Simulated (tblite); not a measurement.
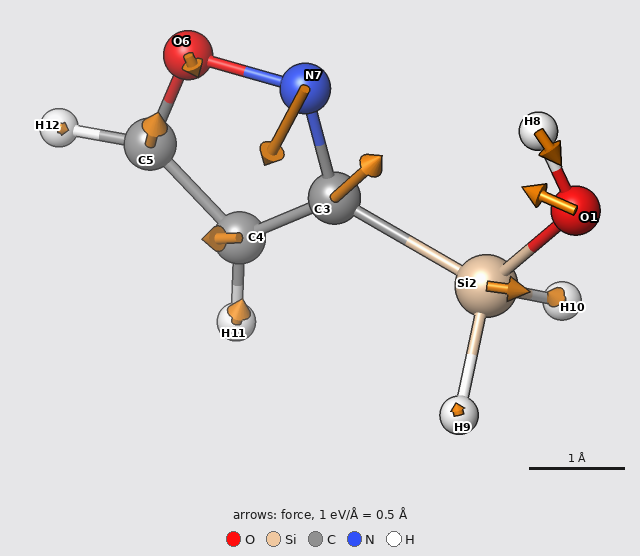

Starting geometry of C3H5NO2Si with the computed forces as orange arrows. The picture is a ball-and-stick view, seen at a tilt.

All numbers below come from tblite 0.8.0, GFN2-xTB geometry optimisation, gas phase. 

Question: Is this structure relaxed? If not, where do the atoms go?

Answer: It isn't relaxed: the largest force vector, on N7, is 2.53 eV/Å. The final displacements follow the starting forces only in part (cosine between the two patterns 0.33). Over 38 geometry steps the energy falls by 0.175 eV. N7 moves most after the best rigid fit: 0.12 Å. By element the largest moves are N 0.12 Å, O 0.10 Å, C 0.08 Å, H 0.08 Å, Si 0.05 Å. Near-neighbour distances that change, for instance: Si2–H10 1.498 → 1.462 Å, C3–N7 1.342 → 1.308 Å, O1–Si2 1.651 → 1.619 Å, C3–C4 1.395 → 1.420 Å. Bond angles that change, for instance: H9–Si2–H10 106.8° → 112.6°, Si2–O1–H8 113.9° → 119.7°, Si2–C3–C4 125.7° → 130.7°. Cost: 0.33 s on 1 thread of Arm Neoverse N1, with other jobs on the host.
